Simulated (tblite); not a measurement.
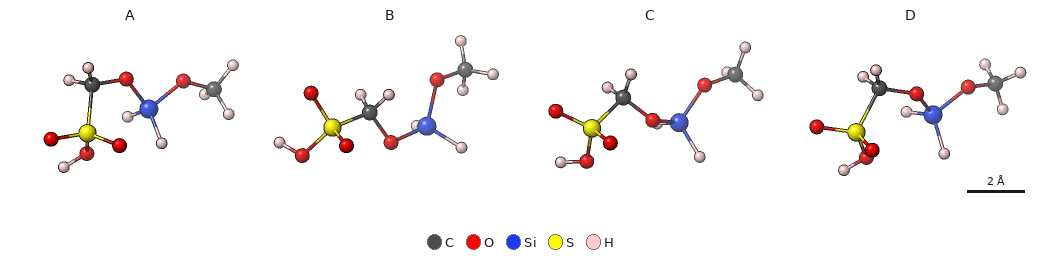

4 geometries from one relaxation of C$_{2}$H$_{8}$O$_{5}$SSi, in shuffled order. Style: ball-and-stick. Shown at a tilt.

Method: GFN2-xTB geometry optimisation, gas phase in tblite 0.8.0. 

Q: Order the frames from highest to lowest energy.

A: B, C, D, A. They are steps 0, 144, 180, 284, at +207.8 kJ/mol, +34.8 kJ/mol, +27.7 kJ/mol relative to the last. After 284 geometry steps the energy has fallen by 207.8 kJ/mol. The largest move after the best rigid fit is that of an O atom, 2.29 Å. Largest moves by element: O 2.29 Å, H 1.90 Å, C 1.22 Å, Si 0.96 Å, S 0.60 Å. Among the contacts that change: S–Si 4.189 → 3.070 Å, O–Si 1.733 → 1.614 Å, O–S 1.524 → 1.421 Å, O–Si 1.709 → 1.628 Å. Among the angles between lasting bonds that change: C–O–Si 104.3° → 125.3°, O–Si–O 111.1° → 94.5°, Si–O–C 110.5° → 125.2°. Among other motions, groups turn about O–Si by about 155°, C–O by about 140°, C–O by about 40°.

Time and hardware: the GFN2-xTB geometry optimisation behind this (17 atoms in its input) took 1.6 s on one thread of AMD EPYC 9B45, with a peak memory of 0.18 GiB. The host was shared, so the time is rough.
